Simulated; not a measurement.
# Nudged elastic band, with input and output: WPH₈Cl (part 1 of 2)

- system: WPH₈Cl
- method: RKS PBE0-D4/def2-SVP

The run did not end well. One setting was made poor on purpose. It belongs to a series of runs on one base structure; here: band between the two ends.

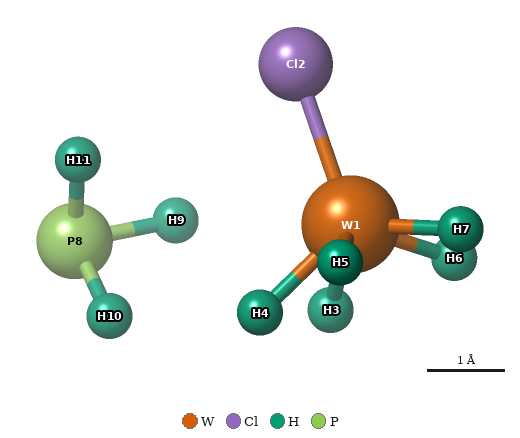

Fig. 1: The input geometry (ball-and-stick view, seen at a tilt; atoms are numbered from 1 in the order of the input). Sticks mark near contacts.

## Input
```yaml
crystal:
  periodic: [false, false, false]
  atoms:
    - { symbol: W, position_ang: [-0.171814, -0.252154, 0.096864] }
    - { symbol: Cl, position_ang: [-0.263089, -0.332441, 2.334506] }
    - { symbol: H, position_ang: [1.337303, 0.003213, -0.583164] }
    - { symbol: H, position_ang: [0.070557, 1.258546, -0.584648] }
    - { symbol: H, position_ang: [-1.515304, 0.444043, -0.619482] }
    - { symbol: H, position_ang: [0.54214, -1.590798, -0.611547] }
    - { symbol: H, position_ang: [-1.226403, -1.318826, -0.64574] }
    - { symbol: P, position_ang: [2.761676, 2.485983, 1.662633] }
    - { symbol: H, position_ang: [2.904617, 1.071689, 1.528676] }
    - { symbol: H, position_ang: [2.064474, 2.614127, 0.421943] }
    - { symbol: H, position_ang: [1.557942, 2.376218, 2.42446] }
basis:
  gaussian: { orbitals: def2-SVP }
hamiltonian:
  xc: pbe0
  dispersion: d4
neb:
  order_check: false
  images: 9
  f_tol: 0.05
  max_iterations: 60
  initial_path: linear
  final_atoms:
    - { symbol: W, position_ang: [0.33341685, 0.06806715, -0.56163581] }
    - { symbol: Cl, position_ang: [-0.13273065, 0.64504212, 3.62599107] }
    - { symbol: H, position_ang: [1.50674676, -0.70419364, 0.34536832] }
    - { symbol: H, position_ang: [-0.26104738, 1.58116034, -0.1707051] }
    - { symbol: H, position_ang: [-1.18180043, 0.14177695, 0.14850613] }
    - { symbol: H, position_ang: [-0.16515828, -1.1734648, 0.4462796] }
    - { symbol: H, position_ang: [0.41108031, -0.25870129, -2.26988111] }
    - { symbol: P, position_ang: [1.82852923, 1.47433667, 0.54174539] }
    - { symbol: H, position_ang: [3.20469066, 1.12406657, 0.52918235] }
    - { symbol: H, position_ang: [1.88007763, 2.83586529, 0.14129952] }
    - { symbol: H, position_ang: [0.63829431, 1.02564464, 2.64835065] }
```

Machine: 2 threads of Intel Xeon (Granite Rapids), 32 GiB of memory available, shared host.

Command:
```bash
dft run input.yaml --threads 2 --pin off --max-ram 3072MiB --backend cpu --events-out ev --progress --plain --runs-dir out
```

## Output
```
Engine: dft, x86_64-unknown-linux-gnu
Functional definition: PBE0
  parameter a = 0.25
  parameter kappa = 0.804
  parameter beta = 0.06672455060314922
  exchange = (1 - a)*pbe_x(kappa = kappa, mu = beta*pi^2/3) + a*exact_x
  correlation = pbe_c(beta = beta)
1146 factors; integrals over basis functions are off by at most 5.8e-4 eV
mean field evaluation 1: about -23749.8904 eV, gradient 1.9e1 eV
mean field evaluation 2: about -23750.1524 eV, gradient 1.8e1 eV
mean field evaluation 4: about -23750.9558 eV, gradient 3.3e0 eV
mean field evaluation 8: about -23751.0204 eV, gradient 1.2e-1 eV
mean field evaluation 16: about -23751.0205 eV, gradient 1.2e-5 eV
mean field -23751.02046464 eV, -872.8339030557 hartree, gradient 1.2e-5 eV, S^2 0.000000; 0 other end points of the search recorded, 0 dependent functions left out
the calculation of the forces begins
reference -23751.02050658 eV, -872.8339045969 hartree; 27, 27 occupied and 81, 81 virtual orbitals, 1146 factors
1148 factors; integrals over basis functions are off by at most 8.1e-4 eV
mean field evaluation 32: about -23749.7548 eV, gradient 3.6e-5 eV
mean field -23749.75483851 eV, -872.7873921532 hartree, gradient 3.7e-5 eV, S^2 0.000000; 0 other end points of the search recorded, 0 dependent functions left out
[... from here on the field's lines of each further geometry are left out, up to the last ...]
NEB iter   1: max|band force component| = 1.890e1 eV/Å  barrier→ = 17.9607 eV  barrier← = 16.7141 eV  Δτ_max = 0.2000 Å  (467 SCF iters)
NEB iter   2: max|band force component| = 8.274e0 eV/Å  barrier→ = 8.6790 eV  barrier← = 7.4324 eV  Δτ_max = 0.2000 Å  (371 SCF iters)
NEB iter   3: max|band force component| = 4.601e0 eV/Å  barrier→ = 5.1047 eV  barrier← = 3.8581 eV  Δτ_max = 0.2000 Å  (354 SCF iters)
NEB iter   4: max|band force component| = 3.051e0 eV/Å  barrier→ = 2.8975 eV  barrier← = 1.6509 eV  Δτ_max = 0.2000 Å  (327 SCF iters)
NEB iter   5: max|band force component| = 2.146e0 eV/Å  barrier→ = 2.0098 eV  barrier← = 0.7632 eV  Δτ_max = 0.2000 Å  (326 SCF iters)
NEB iter   6: max|band force component| = 2.434e0 eV/Å  barrier→ = 1.9702 eV  barrier← = 0.7236 eV  Δτ_max = 0.1006 Å  (323 SCF iters)
NEB iter   7: max|band force component| = 2.149e0 eV/Å  barrier→ = 1.8634 eV  barrier← = 0.6168 eV  Δτ_max = 0.1010 Å  (302 SCF iters)
NEB iter   8: max|band force component| = 1.397e0 eV/Å  barrier→ = 1.8146 eV  barrier← = 0.5681 eV  Δτ_max = 0.2000 Å  (310 SCF iters)
NEB iter   9: max|band force component| = 1.631e0 eV/Å  barrier→ = 1.8801 eV  barrier← = 0.6335 eV  Δτ_max = 0.1018 Å  (325 SCF iters)
NEB iter  10: max|band force component| = 1.124e0 eV/Å  barrier→ = 1.8170 eV  barrier← = 0.5705 eV  Δτ_max = 0.1051 Å  (307 SCF iters)
NEB iter  11: max|band force component| = 8.771e-1 eV/Å  barrier→ = 1.7744 eV  barrier← = 0.5278 eV  Δτ_max = 0.1025 Å  (298 SCF iters)
NEB iter  12: max|band force component| = 7.011e-1 eV/Å  barrier→ = 1.7336 eV  barrier← = 0.4871 eV  Δτ_max = 0.1010 Å  (297 SCF iters)
NEB iter  13: max|band force component| = 8.684e-1 eV/Å  barrier→ = 1.6665 eV  barrier← = 0.4199 eV  Δτ_max = 0.0504 Å  (295 SCF iters)
NEB iter  14: max|band force component| = 6.275e-1 eV/Å  barrier→ = 1.6186 eV  barrier← = 0.3720 eV  Δτ_max = 0.1013 Å  (295 SCF iters)
NEB iter  15: max|band force component| = 5.191e-1 eV/Å  barrier→ = 1.5588 eV  barrier← = 0.3123 eV  Δτ_max = 0.2000 Å  (294 SCF iters)
NEB iter  16: max|band force component| = 1.598e0 eV/Å  barrier→ = 1.5669 eV  barrier← = 0.3203 eV  Δτ_max = 0.1020 Å  (324 SCF iters)
NEB iter  17: max|band force component| = 9.784e-1 eV/Å  barrier→ = 1.5440 eV  barrier← = 0.2974 eV  Δτ_max = 0.2000 Å  (307 SCF iters)
NEB iter  18: max|band force component| = 1.848e0 eV/Å  barrier→ = 1.4759 eV  barrier← = 0.2293 eV  Δτ_max = 0.2000 Å  (317 SCF iters)
NEB iter  19: max|band force component| = 1.988e0 eV/Å  barrier→ = 1.4384 eV  barrier← = 0.1918 eV  Δτ_max = 0.2000 Å  (313 SCF iters)
NEB iter  20: max|band force component| = 1.566e0 eV/Å  barrier→ = 1.4537 eV  barrier← = 0.2071 eV  Δτ_max = 0.2000 Å  (324 SCF iters)
NEB iter  21: max|band force component| = 1.892e0 eV/Å  barrier→ = 1.5493 eV  barrier← = 0.3028 eV  Δτ_max = 0.1026 Å  (317 SCF iters)
NEB iter  22: max|band force component| = 1.355e0 eV/Å  barrier→ = 1.5999 eV  barrier← = 0.3534 eV  Δτ_max = 0.1042 Å  (310 SCF iters)
NEB iter  23: max|band force component| = 1.232e0 eV/Å  barrier→ = 1.6534 eV  barrier← = 0.4068 eV  Δτ_max = 0.2000 Å  (301 SCF iters)
NEB iter  24: max|band force component| = 1.469e0 eV/Å  barrier→ = 1.6984 eV  barrier← = 0.4518 eV  Δτ_max = 0.2000 Å  (306 SCF iters)
NEB iter  25: max|band force component| = 1.856e0 eV/Å  barrier→ = 1.6864 eV  barrier← = 0.4398 eV  Δτ_max = 0.1003 Å  (309 SCF iters)
NEB iter  26: max|band force component| = 1.652e0 eV/Å  barrier→ = 1.5302 eV  barrier← = 0.2836 eV  Δτ_max = 0.2000 Å  (296 SCF iters)
NEB iter  27: max|band force component| = 1.483e0 eV/Å  barrier→ = 1.4778 eV  barrier← = 0.2312 eV  Δτ_max = 0.2000 Å  (309 SCF iters)
NEB iter  28: max|band force component| = 1.654e0 eV/Å  barrier→ = 1.4567 eV  barrier← = 0.2101 eV  Δτ_max = 0.2000 Å  (300 SCF iters)
NEB iter  29: max|band force component| = 1.749e0 eV/Å  barrier→ = 1.3760 eV  barrier← = 0.1294 eV  Δτ_max = 0.2000 Å  (298 SCF iters)
NEB iter  30: max|band force component| = 1.318e0 eV/Å  barrier→ = 1.3588 eV  barrier← = 0.1122 eV  Δτ_max = 0.2000 Å  (312 SCF iters)
NEB iter  31: max|band force component| = 9.676e-1 eV/Å  barrier→ = 1.3239 eV  barrier← = 0.0773 eV  Δτ_max = 0.2000 Å  (303 SCF iters)
NEB iter  32: max|band force component| = 6.820e-1 eV/Å  barrier→ = 1.2466 eV  barrier← = 0.0000 eV  Δτ_max = 0.2000 Å  (298 SCF iters)
NEB iter  33: max|band force component| = 1.417e0 eV/Å  barrier→ = 1.2466 eV  barrier← = 0.0000 eV  Δτ_max = 0.1007 Å  (308 SCF iters)
NEB iter  34: max|band force component| = 1.653e0 eV/Å  barrier→ = 1.2466 eV  barrier← = 0.0000 eV  Δτ_max = 0.0508 Å  (303 SCF iters)
NEB iter  35: max|band force component| = 1.417e0 eV/Å  barrier→ = 1.2466 eV  barrier← = 0.0000 eV  Δτ_max = 0.1018 Å  (294 SCF iters)
NEB iter  36: max|band force component| = 1.569e0 eV/Å  barrier→ = 1.2466 eV  barrier← = 0.0000 eV  Δτ_max = 0.2000 Å  (295 SCF iters)
NEB iter  37: max|band force component| = 1.665e0 eV/Å  barrier→ = 1.2730 eV  barrier← = 0.0264 eV  Δτ_max = 0.2000 Å  (303 SCF iters)
NEB iter  38: max|band force component| = 1.392e0 eV/Å  barrier→ = 1.2466 eV  barrier← = 0.0000 eV  Δτ_max = 0.1036 Å  (293 SCF iters)
NEB iter  39: max|band force component| = 1.423e0 eV/Å  barrier→ = 1.2466 eV  barrier← = 0.0000 eV  Δτ_max = 0.1004 Å  (293 SCF iters)
NEB iter  40: max|band force component| = 9.068e-1 eV/Å  barrier→ = 1.2466 eV  barrier← = 0.0000 eV  Δτ_max = 0.1007 Å  (295 SCF iters)
NEB iter  41: max|band force component| = 9.237e-1 eV/Å  barrier→ = 1.2466 eV  barrier← = 0.0000 eV  Δτ_max = 0.1010 Å  (290 SCF iters)
NEB iter  42: max|band force component| = 8.832e-1 eV/Å  barrier→ = 1.2466 eV  barrier← = 0.0000 eV  Δτ_max = 0.2000 Å  (290 SCF iters)
NEB iter  43: max|band force component| = 6.777e-1 eV/Å  barrier→ = 1.2466 eV  barrier← = 0.0000 eV  Δτ_max = 0.2000 Å  (300 SCF iters)
NEB iter  44: max|band force component| = 7.544e-1 eV/Å  barrier→ = 1.2466 eV  barrier← = 0.0000 eV  Δτ_max = 0.1018 Å  (306 SCF iters)
NEB iter  45: max|band force component| = 6.005e-1 eV/Å  barrier→ = 1.2466 eV  barrier← = 0.0000 eV  Δτ_max = 0.1006 Å  (292 SCF iters)
NEB iter  46: max|band force component| = 6.769e-1 eV/Å  barrier→ = 1.2466 eV  barrier← = 0.0000 eV  Δτ_max = 0.0501 Å  (290 SCF iters)
NEB iter  47: max|band force component| = 3.825e-1 eV/Å  barrier→ = 1.0333 eV  barrier← = -0.2133 eV  CI = image 9  Δτ_max = 0.0996 Å  (299 SCF iters)
NEB iter  48: max|band force component| = 6.824e-1 eV/Å  barrier→ = 1.0800 eV  barrier← = -0.1666 eV  CI = image 9  Δτ_max = 0.0500 Å  (291 SCF iters)
NEB iter  49: max|band force component| = 6.046e-1 eV/Å  barrier→ = 1.0957 eV  barrier← = -0.1509 eV  CI = image 9  Δτ_max = 0.1025 Å  (296 SCF iters)
NEB iter  50: max|band force component| = 6.047e-1 eV/Å  barrier→ = 1.1468 eV  barrier← = -0.0998 eV  CI = image 9  Δτ_max = 0.1004 Å  (289 SCF iters)
NEB iter  51: max|band force component| = 8.137e-1 eV/Å  barrier→ = 1.2241 eV  barrier← = -0.0224 eV  CI = image 9  Δτ_max = 0.1023 Å  (288 SCF iters)
NEB iter  52: max|band force component| = 1.088e0 eV/Å  barrier→ = 1.3134 eV  barrier← = 0.0668 eV  CI = image 9  Δτ_max = 0.2000 Å  (289 SCF iters)
NEB iter  53: max|band force component| = 1.329e0 eV/Å  barrier→ = 1.5113 eV  barrier← = 0.2647 eV  CI = image 9  Δτ_max = 0.2000 Å  (299 SCF iters)
NEB iter  54: max|band force component| = 1.364e0 eV/Å  barrier→ = 1.7004 eV  barrier← = 0.4538 eV  CI = image 9  Δτ_max = 0.2000 Å  (294 SCF iters)
NEB iter  55: max|band force component| = 9.313e-1 eV/Å  barrier→ = 1.6940 eV  barrier← = 0.4474 eV  CI = image 9  Δτ_max = 0.2000 Å  (303 SCF iters)
NEB iter  56: max|band force component| = 1.048e0 eV/Å  barrier→ = 1.7023 eV  barrier← = 0.4557 eV  CI = image 9  Δτ_max = 0.1990 Å  (291 SCF iters)
NEB iter  57: max|band force component| = 9.433e-1 eV/Å  barrier→ = 1.6464 eV  barrier← = 0.3998 eV  CI = image 9  Δτ_max = 0.1990 Å  (297 SCF iters)
NEB iter  58: max|band force component| = 9.655e-1 eV/Å  barrier→ = 1.5964 eV  barrier← = 0.3498 eV  CI = image 9  Δτ_max = 0.1007 Å  (287 SCF iters)
NEB iter  59: max|band force component| = 5.706e-1 eV/Å  barrier→ = 1.5720 eV  barrier← = 0.3254 eV  CI = image 9  Δτ_max = 0.1007 Å  (286 SCF iters)
the calculation of the forces begins
reference -23752.06458714 eV, -872.8722738496 hartree; 27, 27 occupied and 81, 81 virtual orbitals, 1146 factors
these checks for a lower state are left out or cut short: starts, cluster_reference, orbital_swaps, neighbouring_geometries, increment
1148 factors; integrals over basis functions are off by at most 8.7e-4 eV
mean field -23749.40982638 eV, -872.7747131913 hartree, gradient 1.7e-5 eV, S^2 0.000000; 0 other end points of the search recorded, 0 dependent functions left out
the calculation of the forces begins
reference -23749.40987118 eV, -872.7747148376 hartree; 27, 27 occupied and 81, 81 virtual orbitals, 1148 factors
NEB iter  60: max|band force component| = 4.407e-1 eV/Å  barrier→ = 1.5664 eV  barrier← = 0.3198 eV  CI = image 9  Δτ_max = 0.0995 Å  (290 SCF iters)
```

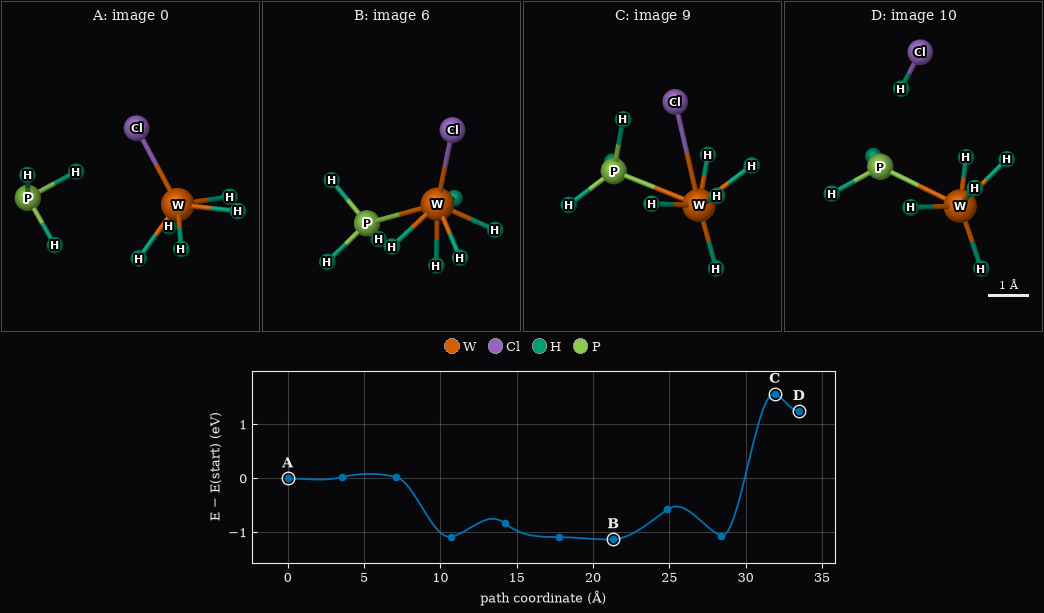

Fig. 2: Images of the last band (counted from 0; ball-and-stick, seen at a tilt) above the energy along the path; the line is a cubic interpolation that uses the forces. The highest image is number 9, 1.566 eV above the start and 0.320 eV above the end (the climbing image); the end lies 1.247 eV above the start. A further maximum stands at image 4, −0.829 eV from the start. A further maximum stands at image 7, −0.574 eV from the start. The path is 33.48 Å long. The band had not converged after 60 iterations.
